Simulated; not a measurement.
# KBe2: a trial structure relaxed, part 2 of 2

The task: take a trial cell of KBe2 to zero force and stress.

DFT PBE, scalar-relativistic, plane waves, PAW. The steps go on from the part before.

**4. Coarse relaxation, continued**

The end of the coarse run is made exact in the group found at a tolerance of 0.06 Å and reduced to its primitive cell.

input.yaml

```yaml
crystal:
  lattice:
    - [3.96875326, 0.0, 0.0]
    - [-1.98437663, 3.4370411445, 0.0]
    - [0.0, 0.0, 5.0238679951]
  atoms:
    - { symbol: K, position: [0.0, 0.0, 0.5] }
    - { symbol: Be, position: [0.3333333333, 0.6666666667, 0.0] }
    - { symbol: Be, position: [0.6666666667, 0.3333333333, 0.0] }
basis:
  ecutwfc: 420
kpoints:
  mp_grid: { grid: [6, 6, 4] }
hamiltonian:
  xc: pbe
scf:
  occupations: { method: gaussian, width: 0.1 }
  lower_state_search: "off"
output:
  forces: true
  stress: true
  eigenvalues: true
relax:
  adjacent_minimum: "off"
  f_tol: 0.04
  max_steps: 70
  cell: { stress_tol: 0.4 }
```

Started as:

```bash
> dft run input.yaml --threads 1 --pin off --max-ram 2048MiB --backend cpu --events-out ev --progress --plain --runs-dir out
```

The program printed:

```text
Warning: RAYON_NUM_THREADS=1 ignored (pool sized by the plan → 1); use --threads N
[... 9 set-up lines as earlier in the session ...]
Crystal: 3 atoms, lattice volume = 68.529 Å³
Basis set: ecut = 420 eV, 1397 PW (Γ), exchange–correlation on 54×54×72 points (8 copies of the dense FFT grid, shifted against one another)
Bands: 11, of which v1, the nominal top of the filled ones, is band 7 counted from 1 (6 counted from 0)
Symmetry: 24 space group operations
Space group: P6/mmm (ITA 191), of the structure as read, at distance tolerance 4.1e-5 Å
k-points: 21 of 144
[... 8 set-up lines as earlier in the session ...]
SCF iter   1: F=—  HF=-1720.439204 eV  |F-HF|=—  |Δ(HF+E_count)|=         —  Δρ=3.72e-3  dr2=2.12e-2  ethr=1.77e-3  ⟨swp⟩=5.6  Hψ=1550  notcnv=0
preconditioner: auto → none  [insulator: Δε(μ)=0.128 eV  Ē_g=11.879 eV  σ=0.100 eV  W_gap=0.63  n_scr=8 (ndim 8)  ℏωp=14.9 eV  f_vac=0.000  D(μ)=2.14/eV (n_scr^D=20)  ε∞_Penn≈2.6]
SCF iter   2: F=—  HF=-1720.433223 eV  |F-HF|=—  |Δ(HF+E_count)|=   5.98e-3  Δρ=8.37e-4  dr2=1.04e-3  ethr=1.63e-4  ⟨swp⟩=1.2  Hψ=405  notcnv=0  defer=1
SCF iter   3: F=—  HF=-1720.433135 eV  |F-HF|=—  |Δ(HF+E_count)|=   8.79e-5  Δρ=4.92e-4  dr2=1.66e-4  ethr=8.03e-6  ⟨swp⟩=2.5  Hψ=319  notcnv=0  defer=1
SCF iter   4: F=—  HF=-1720.433199 eV  |F-HF|=—  |Δ(HF+E_count)|=   6.40e-5  Δρ=1.11e-4  dr2=8.21e-6  ethr=1.28e-6  ⟨swp⟩=1.8  Hψ=248  notcnv=0  defer=1
SCF iter   5: F=—  HF=-1720.433145 eV  |F-HF|=—  |Δ(HF+E_count)|=   5.45e-5  Δρ=1.72e-5  dr2=1.65e-7  ethr=6.32e-8  ⟨swp⟩=2.7  Hψ=361  notcnv=0  defer=1
SCF iter   6: F=-1720.433145 eV  HF=-1720.433145 eV  |F-HF|=1.94e-10  |Δ(HF+E_count)|=   1.58e-7  Δρ=2.31e-6  dr2=3.64e-9  ethr=7.69e-10  ⟨swp⟩=6.9  Hψ=1087  notcnv=0
SCF 1 converged in 6 iterations: F = -1720.433145 eV  dr2 = 3.64e-9
relax step   1: F+E_penalty+E_count = -1720.43314469 eV  Δ(F+E_penalty+E_count) = +0.000e0 eV  max|allowed force component| = 1.480e-16 eV/Å  Δτ_max = 0.0000 Å  P = -0.035 GPa  Ω = 68.529 Å³  (6 SCF iters, dr2 threshold 1.00e-7 eV, accepted)
Crystal: 3 atoms, lattice volume = 68.784 Å³
Basis set: ecut = 420 eV, 1373 PW (Γ), exchange–correlation on 54×54×72 points (8 copies of the dense FFT grid, shifted against one another)
[... 2 set-up lines as earlier in the session ...]
iter 1 solved again at ethr=8.96e-6 eV; its pass at ethr=3.10e-3 eV (dr2=1.16e-3 eV) is discarded
SCF iter   1: F=—  HF=-1720.438584 eV  |F-HF|=—  |Δ(HF+E_count)|=         —  Δρ=8.09e-4  dr2=1.20e-3  ethr=8.96e-6  ⟨swp⟩=2.0  Hψ=1801  notcnv=0
preconditioner: auto → none  [insulator: Δε(μ)=0.126 eV  Ē_g=11.855 eV  σ=0.100 eV  W_gap=0.54  n_scr=8 (ndim 8)  ℏωp=14.8 eV  f_vac=0.000  D(μ)=3.90/eV (n_scr^D=40)  ε∞_Penn≈2.6]
SCF iter   2: F=—  HF=-1720.438359 eV  |F-HF|=—  |Δ(HF+E_count)|=   2.26e-4  Δρ=2.11e-4  dr2=8.82e-5  ethr=8.96e-6  ⟨swp⟩=2.0  Hψ=267  notcnv=0
SCF iter   3: F=—  HF=-1720.438307 eV  |F-HF|=—  |Δ(HF+E_count)|=   5.14e-5  Δρ=1.12e-4  dr2=8.14e-6  ethr=6.79e-7  ⟨swp⟩=2.2  Hψ=310  notcnv=0
SCF iter   4: F=—  HF=-1720.438313 eV  |F-HF|=—  |Δ(HF+E_count)|=   5.91e-6  Δρ=2.90e-5  dr2=5.27e-7  ethr=6.26e-8  ⟨swp⟩=2.1  Hψ=277  notcnv=0
SCF iter   5: F=-1720.438314 eV  HF=-1720.438314 eV  |F-HF|=5.82e-9  |Δ(HF+E_count)|=   4.62e-7  Δρ=3.44e-6  dr2=8.91e-9  ethr=2.31e-9  ⟨swp⟩=5.2  Hψ=1104  notcnv=0
SCF 2 converged in 5 iterations: F = -1720.438314 eV  dr2 = 8.91e-9
relax step   2: F+E_penalty+E_count = -1720.43831359 eV  Δ(F+E_penalty+E_count) = -5.169e-3 eV  max|allowed force component| = 5.551e-17 eV/Å  Δτ_max = 0.0000 Å  P = -0.066 GPa  Ω = 68.784 Å³  energy of the carried Pulay correction = -4.779e-6 eV  (5 SCF iters, dr2 threshold 3.00e-7 eV, accepted)
Crystal: 3 atoms, lattice volume = 68.714 Å³
Basis set: ecut = 420 eV, 1361 PW (Γ), exchange–correlation on 54×54×72 points (8 copies of the dense FFT grid, shifted against one another)
iter 1 solved again at ethr=4.93e-5 eV; its pass at ethr=3.10e-3 eV (dr2=6.41e-3 eV) is discarded
SCF iter   1: F=—  HF=-1720.451334 eV  |F-HF|=—  |Δ(HF+E_count)|=         —  Δρ=2.12e-3  dr2=6.45e-3  ethr=4.93e-5  ⟨swp⟩=1.0  Hψ=1883  notcnv=0
preconditioner: auto → none  [metal: Δε(μ)=0.040 eV  Ē_g=11.952 eV  σ=0.100 eV  W_gap=0.22  n_scr=8 (ndim 8)  ℏωp=14.9 eV  f_vac=0.000  D(μ)=4.10/eV (n_scr^D=40)]
SCF iter   2: F=—  HF=-1720.450127 eV  |F-HF|=—  |Δ(HF+E_count)|=   1.21e-3  Δρ=6.24e-4  dr2=3.38e-4  ethr=4.93e-5  ⟨swp⟩=2.0  Hψ=259  notcnv=0
SCF iter   3: F=—  HF=-1720.450198 eV  |F-HF|=—  |Δ(HF+E_count)|=   7.16e-5  Δρ=3.46e-4  dr2=8.32e-5  ethr=2.60e-6  ⟨swp⟩=2.5  Hψ=336  notcnv=0
SCF iter   4: F=—  HF=-1720.450295 eV  |F-HF|=—  |Δ(HF+E_count)|=   9.64e-5  Δρ=4.30e-5  dr2=1.50e-6  ethr=6.40e-7  ⟨swp⟩=2.0  Hψ=304  notcnv=0
SCF iter   5: F=-1720.450295 eV  HF=-1720.450295 eV  |F-HF|=3.29e-8  |Δ(HF+E_count)|=   4.14e-7  Δρ=6.59e-6  dr2=3.89e-8  ethr=2.31e-9  ⟨swp⟩=6.0  Hψ=1182  notcnv=0
SCF 3 converged in 5 iterations: F = -1720.450295 eV  dr2 = 3.89e-8
relax step   3: F+E_penalty+E_count = -1720.45029528 eV  Δ(F+E_penalty+E_count) = -1.198e-2 eV  max|allowed force component| = 7.401e-17 eV/Å  Δτ_max = 0.0000 Å  P = +0.015 GPa  Ω = 68.714 Å³  energy of the carried Pulay correction = +2.915e-5 eV  (5 SCF iters, dr2 threshold 3.00e-7 eV, accepted)
Crystal: 3 atoms, lattice volume = 68.832 Å³
Basis set: ecut = 420 eV, 1351 PW (Γ), exchange–correlation on 54×54×72 points (8 copies of the dense FFT grid, shifted against one another)
iter 1 solved again at ethr=7.46e-6 eV; its pass at ethr=3.10e-3 eV (dr2=9.70e-4 eV) is discarded
SCF iter   1: F=—  HF=-1720.439727 eV  |F-HF|=—  |Δ(HF+E_count)|=         —  Δρ=1.11e-3  dr2=9.64e-4  ethr=7.46e-6  ⟨swp⟩=2.1  Hψ=2025  notcnv=0
preconditioner: auto → none  [metal: Δε(μ)=0.095 eV  Ē_g=11.988 eV  σ=0.100 eV  W_gap=0.50  n_scr=8 (ndim 8)  ℏωp=14.8 eV  f_vac=0.000  D(μ)=3.30/eV (n_scr^D=22)]
SCF iter   2: F=—  HF=-1720.440051 eV  |F-HF|=—  |Δ(HF+E_count)|=   3.24e-4  Δρ=5.11e-4  dr2=1.66e-4  ethr=7.41e-6  ⟨swp⟩=1.7  Hψ=262  notcnv=0
SCF iter   3: F=—  HF=-1720.440399 eV  |F-HF|=—  |Δ(HF+E_count)|=   3.48e-4  Δρ=1.63e-4  dr2=2.69e-5  ethr=1.27e-6  ⟨swp⟩=2.0  Hψ=280  notcnv=0
SCF iter   4: F=—  HF=-1720.440409 eV  |F-HF|=—  |Δ(HF+E_count)|=   9.64e-6  Δρ=1.68e-5  dr2=4.07e-7  ethr=2.07e-7  ⟨swp⟩=2.1  Hψ=283  notcnv=0
SCF iter   5: F=-1720.440409 eV  HF=-1720.440409 eV  |F-HF|=1.55e-8  |Δ(HF+E_count)|=   3.12e-8  Δρ=4.61e-6  dr2=1.57e-8  ethr=2.31e-9  ⟨swp⟩=5.5  Hψ=1134  notcnv=0
SCF 4 converged in 5 iterations: F = -1720.440409 eV  dr2 = 1.57e-8
relax step   4: F+E_penalty+E_count = -1720.44040868 eV  Δ(F+E_penalty+E_count) = +9.887e-3 eV  max|allowed force component| = 7.093e-17 eV/Å  Δτ_max = 0.0000 Å  P = +0.067 GPa  Ω = 68.832 Å³  energy of the carried Pulay correction = +6.336e-5 eV  (5 SCF iters, dr2 threshold 3.00e-7 eV, rejected (line search))
Crystal: 3 atoms, lattice volume = 68.939 Å³
Basis set: ecut = 420 eV, 1337 PW (Γ), exchange–correlation on 54×54×72 points (8 copies of the dense FFT grid, shifted against one another)
iter 1 solved again at ethr=3.95e-6 eV; its pass at ethr=3.10e-3 eV (dr2=5.13e-4 eV) is discarded
SCF iter   1: F=—  HF=-1720.452025 eV  |F-HF|=—  |Δ(HF+E_count)|=         —  Δρ=8.35e-4  dr2=5.38e-4  ethr=3.95e-6  ⟨swp⟩=2.0  Hψ=1971  notcnv=0
preconditioner: auto → none  [metal: Δε(μ)=0.034 eV  Ē_g=11.970 eV  σ=0.100 eV  W_gap=0.19  n_scr=8 (ndim 8)  ℏωp=14.8 eV  f_vac=0.000  D(μ)=3.65/eV (n_scr^D=34)]
SCF iter   2: F=—  HF=-1720.452183 eV  |F-HF|=—  |Δ(HF+E_count)|=   1.58e-4  Δρ=3.97e-4  dr2=1.07e-4  ethr=3.95e-6  ⟨swp⟩=1.4  Hψ=239  notcnv=0
SCF iter   3: F=—  HF=-1720.452276 eV  |F-HF|=—  |Δ(HF+E_count)|=   9.29e-5  Δρ=8.62e-5  dr2=6.61e-6  ethr=8.23e-7  ⟨swp⟩=2.2  Hψ=296  notcnv=0
SCF iter   4: F=—  HF=-1720.452374 eV  |F-HF|=—  |Δ(HF+E_count)|=   9.85e-5  Δρ=8.09e-6  dr2=9.01e-8  ethr=5.09e-8  ⟨swp⟩=2.2  Hψ=287  notcnv=0
SCF iter   5: F=—  HF=-1720.452374 eV  |F-HF|=—  |Δ(HF+E_count)|=   6.34e-7  Δρ=1.86e-6  dr2=2.59e-9  ethr=6.93e-10  ⟨swp⟩=2.4  Hψ=343  notcnv=0
SCF iter   6: F=-1720.452374 eV  HF=-1720.452374 eV  |F-HF|=1.62e-10  |Δ(HF+E_count)|=   4.31e-9  Δρ=4.14e-7  dr2=1.46e-10  ethr=1.48e-11  ⟨swp⟩=4.5  Hψ=809  notcnv=0
SCF 5 converged in 6 iterations: F = -1720.452374 eV  dr2 = 1.46e-10
relax step   5: F+E_penalty+E_count = -1720.45237362 eV  Δ(F+E_penalty+E_count) = -2.078e-3 eV  max|allowed force component| = 1.295e-16 eV/Å  Δτ_max = 0.0000 Å  P = -0.022 GPa  Ω = 68.939 Å³  energy of the carried Pulay correction = +2.854e-5 eV  (6 SCF iters, accepted)
[... 1 set-up line as earlier in the session ...]
iter 1 solved again at ethr=1.58e-7 eV; its pass at ethr=3.10e-3 eV (dr2=2.06e-5 eV) is discarded
SCF iter   1: F=—  HF=-1720.452402 eV  |F-HF|=—  |Δ(HF+E_count)|=         —  Δρ=2.71e-5  dr2=4.67e-8  ethr=1.58e-7  ⟨swp⟩=3.3  Hψ=2214  notcnv=0
preconditioner: auto → none  [metal: Δε(μ)=0.034 eV  Ē_g=11.961 eV  σ=0.100 eV  W_gap=0.19  n_scr=8 (ndim 8)  ℏωp=14.8 eV  f_vac=0.000  D(μ)=3.66/eV (n_scr^D=34)]
SCF iter   2: F=—  HF=-1720.452497 eV  |F-HF|=—  |Δ(HF+E_count)|=   9.51e-5  Δρ=1.37e-5  dr2=1.18e-8  ethr=3.59e-10  ⟨swp⟩=2.7  Hψ=359  notcnv=0
SCF iter   3: F=-1720.452497 eV  HF=-1720.452497 eV  |F-HF|=5.02e-11  |Δ(HF+E_count)|=   4.63e-7  Δρ=6.16e-7  dr2=4.77e-10  ethr=1.48e-11  ⟨swp⟩=3.8  Hψ=1089  notcnv=0
SCF 6 converged in 3 iterations: F = -1720.452497 eV  dr2 = 4.77e-10
relax step   6: F+E_penalty+E_count = -1720.45249739 eV  Δ(F+E_penalty+E_count) = -1.238e-4 eV  max|allowed force component| = 1.079e-16 eV/Å  Δτ_max = 0.0000 Å  P = -0.021 GPa  Ω = 68.939 Å³  stress off target by 8.16e-2 GPa  SCF on the basis re-selected at this cell (its energy is not comparable with the rows above)  (3 SCF iters)
basis re-selected at this cell: Δ(F+E_penalty+E_count) = -1.238e-4 eV, ΔP = +0.001 GPa vs the last step (what re-selecting the basis moved, of the pressure what is left beyond the Pulay correction that the steps carried, after the strain that the cell walked since its last selection, with what the two solves' SCF thresholds leave and, on support functions, any second-order correction that the steps lacked; it is no measure of the basis error at this ecutwfc). This SCF's stress stands 8.16e-2 GPa from its target on what of the cell is left free (relax.cell.stress_tol is 4.00e-1 GPa) and its largest allowed force component is 1.08e-16 eV/Å (relax.f_tol is 4.00e-2 eV/Å): within both
SCF converged after 3 iterations
Free energy (F): -1720.452497 eV
Harris-Foulkes:  -1720.452497 eV  (|F-HF|=5.02e-11)
Internal energy: -1720.434181 eV  (E = F + TS)
E sigma→0 (E₀):  -1720.443339 eV
Entropy (-TS):   -0.018316 eV (-6.105 meV/atom)
Fermi energy:    3.424174 eV
--- Per-component energies (eV) ---
  E_band       = -113.177399
  E_kinetic    = 286.000169
  E_local      = -653.520559  (includes V_loc(G=0)·N_el)
  E_nonlocal   = 23.757650
  E_hartree    = 231.323627
  E_xc         = -169.837966
  E_vxc        = -200.135033  (∫ρ·V_xc dr)
  E_paw        = -901.088104  (= ΣΔE_a)
  E_vpaw       = -31.927086  (= ΣTr[D̂ρ^β])
  E_aug_tail   = -0.000004  (compensation charges beyond the density's cutoff)
  E_ewald      = -537.068993
  E_smearing   = -0.018316  (= −TS)
  E_closure    = 0.000000  (closes the sum)
  Σ components = -1720.452497   (vs F -1720.452497, Δ=0.00e0)
--- Forces (eV/Å), atoms counted from 1 ---
  atom   1  K      0.00000000     0.00000000     0.00000000
  atom   2  Be     0.00000000    -0.00000000    -0.00000000
  atom   3  Be    -0.00000000     0.00000000     0.00000000
  max |Σ_I F_I| component: 9.25e-18 eV/Å
--- Stress (GPa, compression-positive) ---
        0.009804      -0.000000       0.000000
        0.000000       0.009804       0.000000
        0.000000       0.000000      -0.081635
  P = ⅓ Tr σ = -0.0207 GPa (-0.207 kbar)
--- Band table (eV; the first three rows and the last of 21) ---
  k-point 0: bands = ["-27.3178", "-10.7490", "-10.7236", "-10.7236", "-2.1097", "3.0148", "4.9071", "5.7950", "5.7950", "9.9190", "9.9190"]
  k-point 1: bands = ["-27.3177", "-10.7620", "-10.7232", "-10.7232", "-1.8857", "1.9877", "5.8790", "5.8790", "6.2287", "9.4107", "9.4107"]
  k-point 2: bands = ["-27.3175", "-10.7749", "-10.7228", "-10.7228", "-1.6035", "1.2573", "5.9724", "5.9724", "7.4239", "9.0865", "9.0865"]
  k-point 20: bands = ["-27.2777", "-10.9683", "-10.9683", "-10.6834", "1.1581", "1.1581", "2.3347", "4.7653", "4.7653", "8.5230", "10.3966"]
--- Relaxed structure (5 steps of the walk, 4 accepted, 1 SCFs on fresh bases) ---
  F+E_penalty+E_count = -1720.45249739 eV   max|allowed force component| = 1.079e-16 eV/Å   (the final SCF, on the basis selected at the relaxed cell)
  cell:  # Å, volume = 68.9386 Å³
    - [3.857637021950968, 0.0, 0.0]
    - [-1.928818510975484, 3.3408116595888866, 0.0]
    - [0.0, 0.0, 5.34920503933516]
  atoms:
    - { symbol: K, position: [-7.855727590763136e-34, 3.214203056858815e-34, 0.5] }
    - { symbol: Be, position: [0.33333333333333326, 0.6666666666666665, 0.0] }
    - { symbol: Be, position: [0.6666666666666666, 0.33333333333333326, 0.0] }
```

It took 7.6 s on 1 thread of Arm Neoverse V1, shared host; peak memory 0.3 GiB.

Relaxation path:

```csv
step,energy from step 1 (eV/cell),largest force component (eV/Å),pressure (GPa),volume (Å³)
1,0.0000,0.0000,-0.04,68.53
2,-0.0052,0.0000,-0.07,68.78
3,-0.0172,0.0000,0.02,68.71
4,-0.0073,0.0000,0.07,68.83
5,-0.0192,0.0000,-0.02,68.94
6,-0.0194,0.0000,-0.02,68.94
```

Step 1 is the start. Step 6 repeats the geometry before it on a plane-wave basis chosen anew for that cell, so its energy need not be comparable with the rows above. Step 4 was tried and not accepted.

|  | before | after | change |
| --- | --- | --- | --- |
| a (Å) | 3.969 | 3.858 | -2.8 % |
| b (Å) | 3.969 | 3.858 | -2.8 % |
| c (Å) | 5.024 | 5.349 | +6.5 % |
| volume (Å³/atom) | 22.84 | 22.98 | +0.6 % |
| shortest distance (Å) | 2.291 | 2.227 | -2.8 % |
| space group (0.01 Å) | P6/mmm | P6/mmm | same |

Forces and stress were held to the start's 24 operations: a distortion of lower symmetry was not tested.

**5. Relaxation on the finer mesh**

The end of the coarse run is made exact in the group found at a tolerance of 0.06 Å and reduced to its primitive cell.

input.yaml

```yaml
crystal:
  lattice:
    - [3.857637022, 0.0, 0.0]
    - [-1.928818511, 3.3408116596, 0.0]
    - [0.0, 0.0, 5.3492050393]
  atoms:
    - { symbol: K, position: [0.0, 0.0, 0.5] }
    - { symbol: Be, position: [0.3333333333, 0.6666666667, 0.0] }
    - { symbol: Be, position: [0.6666666667, 0.3333333333, 0.0] }
basis:
  ecutwfc: 420
kpoints:
  mp_grid: { grid: [12, 12, 10] }
hamiltonian:
  xc: pbe
scf:
  occupations: { method: gaussian, width: 0.1 }
output:
  forces: true
  stress: true
  eigenvalues: true
  write_density: true
  write_potential: true
  elf: true
  volumetric_format: npy
relax:
  adjacent_minimum: "off"
  f_tol: 0.01
  max_steps: 80
  cell: { stress_tol: 0.05 }
```

Started as:

```bash
> dft run input.yaml --threads 1 --pin off --max-ram 2048MiB --backend cpu --events-out ev --progress --plain --runs-dir out
```

The program printed (excerpt; [...] marks lines left out):

```text
Warning: RAYON_NUM_THREADS=1 ignored (pool sized by the plan → 1); use --threads N
[...]
[... 4 set-up lines as earlier in the session ...]
[...]
Crystal: 3 atoms, lattice volume = 68.939 Å³
[...]
  F+E_penalty+E_count = -1720.49477797 eV   max|allowed force component| = 2.035e-16 eV/Å   (the final SCF, on the basis selected at the relaxed cell)
  cell:  # Å, volume = 69.0240 Å³
    - [3.8432568449126454, 0.0, 0.0]
    - [-1.9216284224563227, 3.328358060962782, 0.0]
    - [0.0, 0.0, 5.395986924377896]
  atoms:
    - { symbol: K, position: [2.60352608412638e-35, 1.601348997234726e-35, 0.5] }
    - { symbol: Be, position: [0.3333333333333333, 0.6666666666666666, 0.0] }
    - { symbol: Be, position: [0.6666666666666666, 0.3333333333333333, 0.0] }
```

Run time: 23 s. Hardware: 1 thread of Arm Neoverse V1, shared host; peak memory 0.38 GiB.

Step by step:

| step | E - E(step 1) (eV/cell) | largest force component (eV/Å) | pressure (GPa) | volume (Å³) |
| --- | --- | --- | --- | --- |
| 1 | 0.0000 | 0.0000 | 0.01 | 68.94 |
| 2 | -0.0006 | 0.0000 | -0.03 | 69.10 |
| 3 | -0.0008 | 0.0000 | 0.01 | 69.02 |
| 4 | -0.0008 | 0.0000 | 0.01 | 69.02 |

Step 1 is the start. Step 4 repeats the geometry before it on a plane-wave basis chosen anew for that cell, so its energy need not be comparable with the rows above.

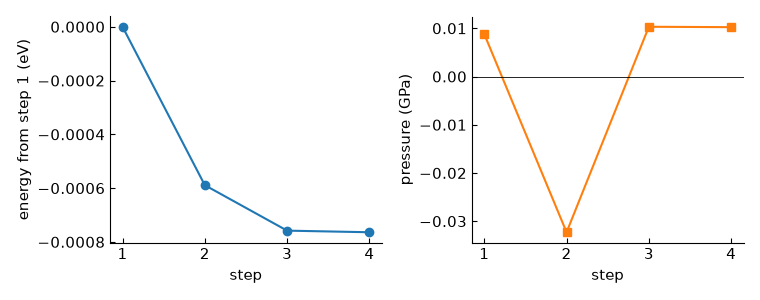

Energy and pressure along the relaxation.

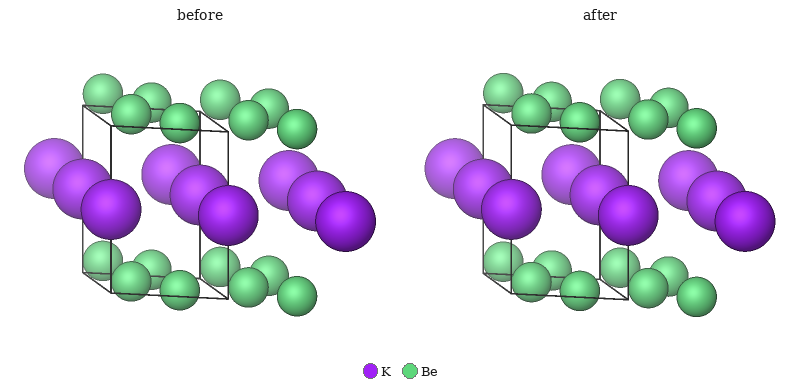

The structure before (left) and after (right) the relaxation, drawn at the same scale. The change is too small to see at this scale.

|  | before | after | change |
| --- | --- | --- | --- |
| a (Å) | 3.858 | 3.843 | -0.4 % |
| b (Å) | 3.858 | 3.843 | -0.4 % |
| c (Å) | 5.349 | 5.396 | +0.9 % |
| volume (Å³/atom) | 22.98 | 23.01 | +0.1 % |
| shortest distance (Å) | 2.227 | 2.219 | -0.4 % |
| space group (0.01 Å) | P6/mmm | P6/mmm | same |

The run keeps the 24 symmetry operations of the start, so it could not have lowered the symmetry.

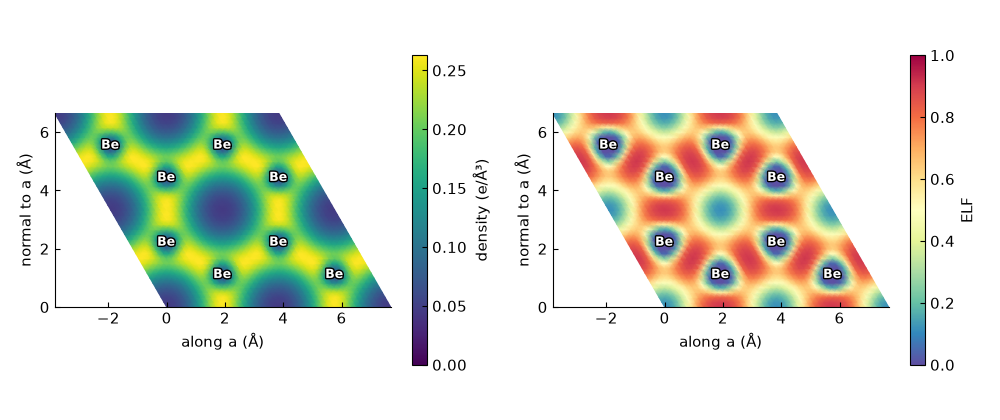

Density (left) and ELF (right) in a lattice plane of the grid's cell (edges 3.84 and 3.84 Å, at 0.000 of the third edge), which holds Be. Only atoms in the plane are labelled. Both are smooth fields of the valence electrons: close to the nuclei they are not physical.

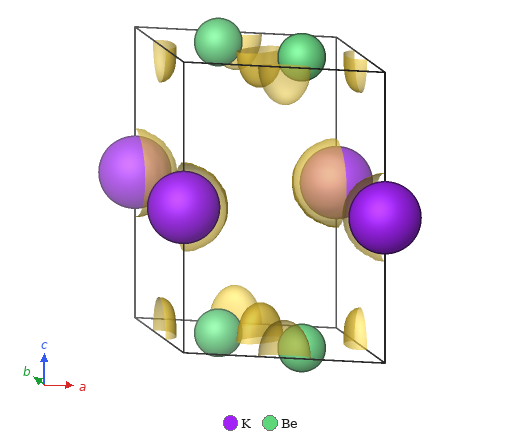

Surface of ELF = 0.85, drawn in one cell.

Maxima of ELF outside the ion cores: 0.91 on the Be–Be line, 1.1 Å from Be.

**6. A further run, with the input changed**

input.yaml

```yaml
crystal:
  lattice:
    - [3.8432568449, 0.0, 0.0]
    - [-1.9216284225, 3.328358061, 0.0]
    - [0.0, 0.0, 5.3959869244]
  atoms:
    - { symbol: K, position: [0.0, 0.0, 0.5] }
    - { symbol: Be, position: [0.3333333333, 0.6666666667, 0.0] }
    - { symbol: Be, position: [0.6666666667, 0.3333333333, 0.0] }
basis:
  ecutwfc: 420
kpoints:
  mp_grid: { grid: [0, 12, 10] }
hamiltonian:
  xc: pbe
scf:
  occupations: { method: gaussian, width: 0.1 }
  max_iter: 80
output:
  forces: true
  eigenvalues: true
  stress: true
```

Started as:

```bash
> dft run input.yaml --threads 1 --pin off --max-ram 2048MiB --backend cpu --events-out ev --progress --plain --runs-dir out
```

The program printed:

```text
Error: invalid value for `kpoints.mp_grid.grid`: each dimension must be in 1..=255
```

Run time: 0.06 s. Hardware: 1 thread of Arm Neoverse V1, shared host; peak memory 0.067 GiB.

**7. What went wrong**

Nothing was computed: the input was turned down at the start. It says: «invalid value for `kpoints.mp_grid.grid`: each dimension must be in 1..=255»

The suspect setting: kpoints.mp_grid.grid is [0, 12, 10]. The mesh can't be built from what was typed.

What to do: set kpoints.mp_grid.grid to [12, 12, 10].

**8. Summary of results**

The summary covers parts 1 to 2. Changes of volume or cell count from the first structure of part 1.

| quantity | value |
| --- | --- |
| symmetry at the end (tolerance 0.05 Å) | space group P6/mmm (No. 191) |
| conventional cell | a = 3.843 Å, b = 3.843 Å, c = 5.396 Å, α = 90.00°, β = 90.00°, γ = 120.00° |
| volume | 23.01 Å³/atom |
| energy over the elements | +0.94 eV/atom |
| gap on the mesh | none (metal) |

**Reading.** The symmetry goes from space group P-3m1 (No. 164) to space group P6/mmm (No. 191), and the volume per atom shrinks by 18.7 % from the first guess. With a positive formation energy it can't be a ground state. No finished test with a distortion of lower symmetry is shown, so the end may be a saddle point.
